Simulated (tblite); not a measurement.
# Dissociation calculation of CH8BPSi

- system: CH8BPSi, SMILES CBP[SiH3]
- method: IPEA1-xTB, U-SCC (tblite 0.8.0)

The geometry comes from this level: GFN2-xTB.

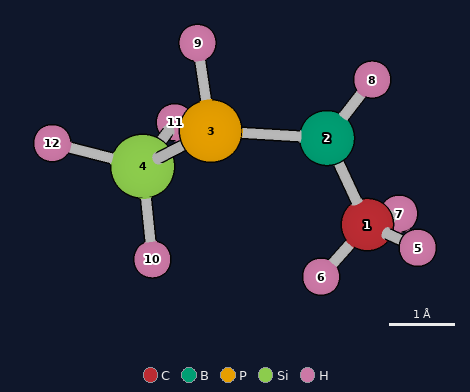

*The structure (ball-and-stick view, seen at a tilt; atoms are numbered from 1 in the order of the input).*

Bond lengths as drawn: B–C 1.58 Å, B–H 1.17 Å, B–P 1.85 Å, C–H 1.09 Å, H–P 1.38 Å, H–Si 1.46 to 1.47 Å and P–Si 2.22 Å.

The input (job.py):
```python
# IPEA1-xTB bond snapping energies
import json
import numpy as np
from tblite.interface import Calculator

symbols = ["C", "B", "P", "Si", "H", "H", "H", "H", "H", "H", "H", "H"]
numbers = np.array([6, 5, 15, 14, 1, 1, 1, 1, 1, 1, 1, 1])
positions = np.array([  # bohr
    [-2.449690, 2.466338, -0.483581],
    [-2.036633, 0.285235, 1.500594],
    [1.188033, -0.653429, 2.474521],
    [3.173663, -1.724451, -1.069774],
    [-3.562644, 3.996979, 0.332989],
    [-0.711180, 3.283720, -1.221595],
    [-3.544994, 1.776286, -2.087259],
    [-3.787597, -0.620492, 2.515736],
    [0.765944, -3.025225, 3.476624],
    [3.716581, 0.615125, -2.437633],
    [1.740249, -3.429078, -2.723398],
    [5.508287, -2.970990, -0.277242],
])

def run(atoms, charge, uhf):
    xtb = Calculator("IPEA1-xTB", numbers[atoms], positions[atoms], charge=charge, uhf=uhf)
    xtb.set("verbosity", 0)
    xtb.add("spin-polarization", 1.0)
    return xtb.singlepoint()

res = run(list(range(len(numbers))), 0, 0)
a, b = [1, 2, 3, 7, 8, 9, 10, 11], [0, 4, 5, 6]  # atoms on either side of the bond
channels = [[0, 1, 0, 1], [1, 0, -1, 0], [-1, 0, 1, 0]]  # charge and unpaired electrons of a, then of b
print(f"whole molecule: E = {res.get('energy'):.8f} Eh")
print("fragment a:", " ".join(symbols[i] for i in a), "  fragment b:", " ".join(symbols[i] for i in b))
de = []
for qa, na, qb, nb in channels:
    ea, eb = run(a, qa, na).get("energy"), run(b, qb, nb).get("energy")
    de.append(float(ea + eb - res.get("energy")))
    print(f"a({qa:+d}, {na}) + b({qb:+d}, {nb}): E(a) = {ea:.6f}, E(b) = {eb:.6f} Eh, snapping energy {de[-1] * 627.5095:.3f} kcal/mol")
out = {k: np.asarray(res.get(k)).tolist() for k in ("energy", "gradient", "charges", "dipole", "orbital-energies", "orbital-occupations")}
out.update(symbols=symbols, positions=(positions * 0.529177210903).tolist(), snap=de)
json.dump(out, open("results.json", "w"))
```

Machine: 1 thread of Intel Xeon @ 2.50GHz (Skylake/Cascade Lake), 189 GiB of memory available, shared host.

Command:
```bash
python job.py
```

The program's output:
```
whole molecule: E = -12.95372668 Eh
fragment a: B P Si H H H H H   fragment b: C H H H
a(+0, 1) + b(+0, 1): E(a) = -8.702558, E(b) = -3.964669 Eh, snapping energy 179.782 kcal/mol
a(+1, 0) + b(-1, 0): E(a) = -8.236693, E(b) = -4.153823 Eh, snapping energy 353.420 kcal/mol
a(-1, 0) + b(+1, 0): E(a) = -8.945853, E(b) = -3.406955 Eh, snapping energy 377.083 kcal/mol
```

Results in brief:

```tsv
quantity	value
outcome	converged
total energy	−12.953727 hartree
basis functions	44
largest force	1.063 eV/Å
HOMO	−11.79 eV
LUMO	−7.57 eV
dipole moment	1.45 D
peak memory	0.069 GiB
```

Timing: the tblite run behind this (12 atoms in its input) took 0.39 s of wall time on one thread of Intel Xeon at 2.5 GHz (Skylake/Cascade Lake). The machine was shared with other jobs.
